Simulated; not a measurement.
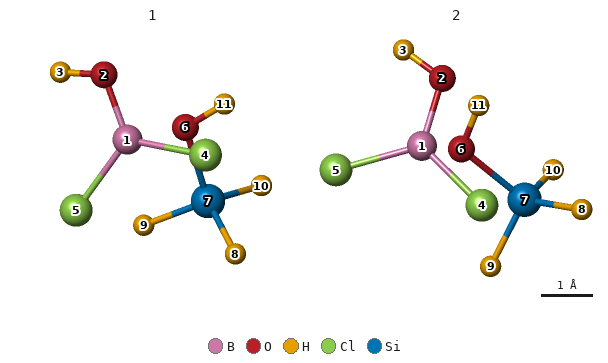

Two geometries of BSiH$_{5}$O$_{2}$Cl$_{2}$, drawn at one scale. One is the start of a relaxation, the other its converged end. Style: ball-and-stick. Shown from a free direction.

Level of theory: RKS PBE-D4/cc-pVDZ. Settings: no spin polarisation; force threshold 0.03 eV/Å; at most 50 steps.

Which geometry has the lower energy?

Structure 1 is the relaxed one. The run was meant to prepare an end point of a later path (reaction) calculation, from a guessed geometry; whether the relaxed structure still is that end point isn't judged here. The largest moves after the best rigid fit, 1.21 Å, are those of Cl5, H8 and H9. Largest moves by element: H 1.21 Å, Cl 1.21 Å, O 0.72 Å, Si 0.25 Å, B 0.23 Å. Some distances before and after: B1–O2 1.390 → 1.357 Å, B1–Cl5 1.777 → 1.791 Å, O6–H11 0.992 → 0.978 Å, B1–Cl4 1.769 → 1.782 Å. The energy falls by 5.57 kJ/mol in 29 accepted moves (34 points after the start). The largest force component goes from 0.62 to 0.02 eV/Å. The line search rejected the trial steps at points 1, 13, 17, 24, 32 of the run, counted from 0. The forces were under the threshold at step 18 (counted from 0), but the run went on from there.

Limits of the set-up: the start holds two separate molecules, 2.2 Å apart at their closest, whose relative position is a soft coordinate.

Run time: the PBE-D4/cc-pVDZ relaxation behind this (11 atoms in its input) took 49 s of wall time on 4 threads of Arm Neoverse V2, with a peak memory of 0.2 GiB. Launch command: `dft run input.yaml --threads 4 --pin off --max-ram 5120MiB --backend cpu --events-out ev --progress --plain --runs-dir out`. The host was shared, so the time is rough. The program was a development build.
